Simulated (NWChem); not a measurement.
# One shape, several levels: C3H8S (2-propanethiol)

Aim: a comparison of 3 runs (HF/STO-3G, HF/3-21G, B3LYP/6-31G*) of C3H8S (2-propanethiol). 

The calculation is run with NWChem 7.3.0.

1 further run of the same task is left out (set aside as unsound or not needed).

**1. The molecule**

C3H8S: 12 atoms, total charge 0, spin state singlet. SMILES: `CC(C)S`. The shape is that of a PBE0-D4/def2-TZVP optimisation. This is one conformer, not always the lowest.

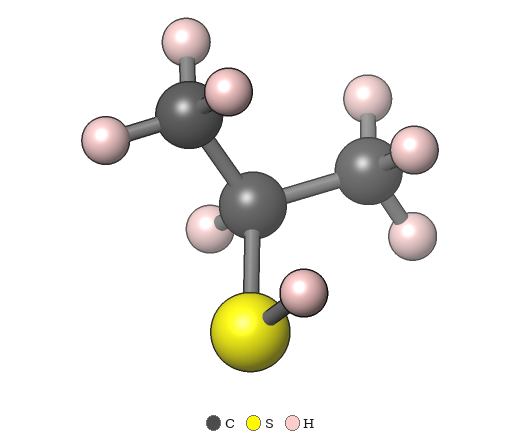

Viewed from a chosen angle; carbon dark grey, sulfur yellow, hydrogen pink.

**2. Energy and gradient at HF/STO-3G (run 1)**

The input, calc.nw:

```
start calc
title "C3H8S gradient"
memory stack 880 mb heap 220 mb global 1100 mb
geometry noautosym nocenter noautoz
 C     -0.718200     0.903300    -0.645500
 C      0.229200    -0.261600    -0.424100
 C      0.999400    -0.139100     0.877800
 S     -0.623700    -1.866000    -0.560300
 H     -1.246200     0.810700    -1.595000
 H     -1.464100     0.948900     0.153100
 H     -0.167900     1.849300    -0.642300
 H      0.939900    -0.306500    -1.256300
 H      1.569200     0.795200     0.898300
 H      0.314200    -0.130300     1.730200
 H      1.691000    -0.971700     1.009800
 H     -1.445700    -1.687500     0.488200
end
basis spherical bse
 * library STO-3G
end
scf
 thresh 1e-08
 maxiter 80
 print low
end
task scf gradient
```

The run is started by

```bash
$ nwchem calc.nw > calc.out
```

Log:

```text
[...]
  functions       =    32
[...]
  wavefunction    = RHF
[...]
         Total SCF energy =   -510.054414373758
      One-electron energy =  -1043.387680551794
      Two-electron energy =    362.698694042983
 Nuclear repulsion energy =    170.634572135052
        Time for solution =      1.5s
[...]
                         RHF ENERGY GRADIENTS
    atom               coordinates                        gradient
                 x          y          z           x          y          z
   1 C      -1.357201   1.706989  -1.219818    0.013729  -0.022811  -0.001203
   2 C       0.433125  -0.494352  -0.801433   -0.000564   0.032850   0.023281
   3 C       1.888592  -0.262861   1.658801   -0.011028  -0.007967  -0.023093
   4 S      -1.178622  -3.526229  -1.058813    0.005764  -0.003160  -0.008657
   5 H      -2.354977   1.532001  -3.014113   -0.002839  -0.000552  -0.003217
   6 H      -2.766748   1.793161   0.289317   -0.003881  -0.000398   0.004777
   7 H      -0.317285   3.494670  -1.213771    0.004237   0.005242   0.000947
   8 H       1.776153  -0.579201  -2.374063    0.000834  -0.006062  -0.005109
   9 H       2.965358   1.502710   1.697541    0.002532   0.006390  -0.000607
  10 H       0.593752  -0.246231   3.269604   -0.004417  -0.000054   0.004276
  11 H       3.195527  -1.836247   1.908245    0.002152  -0.003578   0.001187
[...]
```

It took 2.3 s on 1 thread of AMD EPYC 9R45 (Zen 5), shared host; peak memory 0.1 GiB.

**3. Energy and forces at HF/3-21G (run 2)**

The input, m1.nw:

```
start m1
title "C3H8S"
memory stack 880 mb heap 220 mb global 1100 mb
charge 0

geometry units angstroms noautosym nocenter noautoz
  C     -0.718200     0.903300    -0.645500
  C      0.229200    -0.261600    -0.424100
  C      0.999400    -0.139100     0.877800
  S     -0.623700    -1.866000    -0.560300
  H     -1.246200     0.810700    -1.595000
  H     -1.464100     0.948900     0.153100
  H     -0.167900     1.849300    -0.642300
  H      0.939900    -0.306500    -1.256300
  H      1.569200     0.795200     0.898300
  H      0.314200    -0.130300     1.730200
  H      1.691000    -0.971700     1.009800
  H     -1.445700    -1.687500     0.488200
end

basis spherical bse
  * library 3-21G
end

scf
  thresh 1e-08
  maxiter 80
  print low
end

task scf gradient
```

The run is started by

```bash
$ nwchem m1.nw > m1.out
```

Log:

```text
[...]
  functions       =    56
[...]
  wavefunction    = RHF
[...]
         Total SCF energy =   -513.167741284330
      One-electron energy =  -1043.675016510308
      Two-electron energy =    359.872703090925
 Nuclear repulsion energy =    170.634572135052
        Time for solution =      1.9s
[...]
                         RHF ENERGY GRADIENTS
    atom               coordinates                        gradient
                 x          y          z           x          y          z
   1 C      -1.357201   1.706989  -1.219818    0.009400  -0.011466   0.000328
   2 C       0.433125  -0.494352  -0.801433   -0.024015  -0.016345   0.016004
   3 C       1.888592  -0.262861   1.658801   -0.006161  -0.002149  -0.013421
   4 S      -1.178622  -3.526229  -1.058813    0.012173   0.023942   0.002660
   5 H      -2.354977   1.532001  -3.014113   -0.003235  -0.000397  -0.004828
   6 H      -2.766748   1.793161   0.289317   -0.003687   0.000177   0.003897
   7 H      -0.317285   3.494670  -1.213771    0.002809   0.005532   0.000246
   8 H       1.776153  -0.579201  -2.374063    0.004939  -0.002254  -0.007126
   9 H       2.965358   1.502710   1.697541    0.003156   0.005405   0.000523
  10 H       0.593752  -0.246231   3.269604   -0.003361  -0.000008   0.004170
  11 H       3.195527  -1.836247   1.908245    0.003531  -0.004503   0.001156
[...]
```

Run time: 2.8 s. Hardware: 1 thread of AMD EPYC 9R45 (Zen 5), shared host; peak memory 0.1 GiB.

**4. Energy and gradient at B3LYP/6-31G(d) (Cartesian functions) (run 3)**

The input, sp.nw:

```
start sp
memory stack 880 mb heap 220 mb global 1100 mb

geometry units au noautosym nocenter noautoz
   C     -1.35720130     1.70698961    -1.21981821
   C      0.43312523    -0.49435235    -0.80143285
   C      1.88859229    -0.26286090     1.65880159
   S     -1.17862218    -3.52622895    -1.05881355
   H     -2.35497670     1.53200097    -3.01411317
   H     -2.76674802     1.79316112     0.28931707
   H     -0.31728502     3.49467052    -1.21377109
   H      1.77615358    -0.57920106    -2.37406293
   H      2.96535823     1.50271021     1.69754098
   H      0.59375195    -0.24623131     3.26960414
   H      3.19552688    -1.83624688     1.90824544
   H     -2.73197706    -3.18891284     0.92256429
end

basis "ao basis"
   C library 6-31G*
   S library 6-31G*
   H library 6-31G*
end

dft
   xc b3lyp
   grid xfine
   convergence energy 1e-08
   iterations 100
   mulliken
   noprint "final vectors analysis"
end

task dft gradient
```

The run is started by

```bash
$ nwchem sp.nw > sp.out
```

Log:

```text
[...]
          Wavefunction type:  closed shell.
          No. of atoms     :    12
          No. of electrons :    42
[...]
          Charge           :     0
          Spin multiplicity:     1
[...]
          AO basis - number of functions:    80
[...]
              XC Information
              --------------
                         B3LYP Method XC Potential
                     Hartree-Fock (Exact) Exchange  0.200
                        Slater Exchange Functional  0.800 local
                    Becke 1988 Exchange Functional  0.720 non-local
              Lee-Yang-Parr Correlation Functional  0.810
                  VWN I RPA Correlation Functional  0.190 local
[...]
 d= 0,ls=0.0,diis     1   -517.2771416304 -6.88D+02  9.31D-03  5.37D-01     3.5
[...]
 d= 0,ls=0.0,diis     8   -517.3281117589  4.01D-09  4.71D-06  2.62D-07    24.0
         Total DFT energy =     -517.328111758895
      One electron energy =    -1047.554519427048
           Coulomb energy =      404.577405943100
    Exchange-Corr. energy =      -44.985558113105
 Nuclear repulsion energy =      170.634559838158
[...]
      Total Density - Mulliken Population Analysis
     ---------------------------------------------
    Atom       Charge   Shell Charges
 -----------   ------   -------------------------------------------------------
    1 C    6     6.43   1.99  0.68  2.13  0.62  0.97  0.03
    2 C    6     6.24   1.99  0.68  2.05  0.62  0.86  0.03
    3 C    6     6.43   1.99  0.68  2.13  0.62  0.97  0.03
    4 S   16    16.08   2.00  1.99  5.97  1.40  3.05  0.50  1.15  0.03
    5 H    1     0.83   0.53  0.31
    6 H    1     0.86   0.53  0.33
    7 H    1     0.85   0.53  0.33
    8 H    1     0.83   0.53  0.30
    9 H    1     0.85   0.53  0.33
   10 H    1     0.86   0.53  0.33
[...]
  wavefunction    = closed shell
[...]
```

It took 30 s on 1 thread of AMD EPYC 9R45 (Zen 5), shared host; peak memory 0.16 GiB.

**5. Overview of the runs**

```
run                               level  Cartesian functions  iteration cap  energy (Eh)  largest force (eV/Å)  wall time
  1                           HF/STO-3G                   no             80  -510.054414                 2.071      2.3 s
  2                            HF/3-21G                   no             80  -513.167741                 1.705      2.8 s
  3  B3LYP/6-31G* (Cartesian functions)                  yes            100  -517.328112                 0.651       30 s
```

**6. What came out**

| quantity | value |
| --- | --- |
| run 3: total energy | -517.32811 Eh |
| run 3: dipole moment | 1.80 D |
| run 3: largest force on an atom | 0.651 eV/Å |

In run 1 the basis is minimal, so the values are rough. All runs together took 35 s, the longest 30 s.
